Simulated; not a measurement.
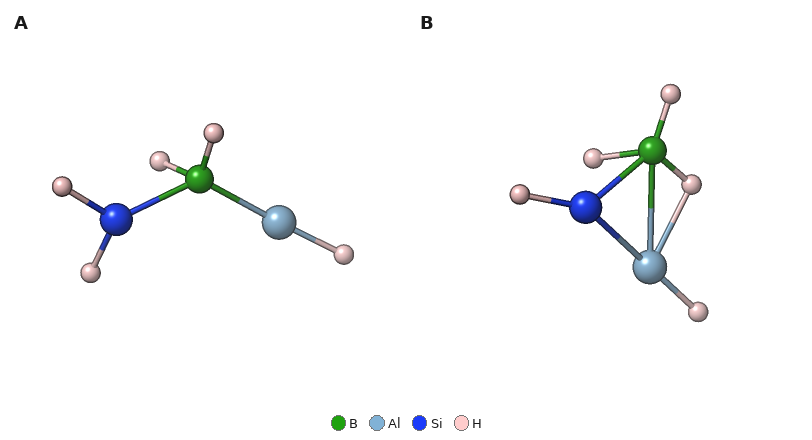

2 stationary structures of one formula. State: charge +1, singlet. Geometries: PBE-D4/def2-SVP. Electronic energies: PBE-D4/def2-SVP, without zero-point energy. No frequency run is at hand to confirm each as a minimum. Each is one conformer, not always the lowest.

> Rank them by energy, lowest first.

A is lowest (C1); B lies 29.8 kJ/mol above it (C1).

Timing: of two timed runs behind this (inputs of 8 atoms), the shorter needed 44 s of wall time and the longer 63 s, on 2 threads of Arm Neoverse V1. The hosts were shared, so the times are rough. The program was a development build.
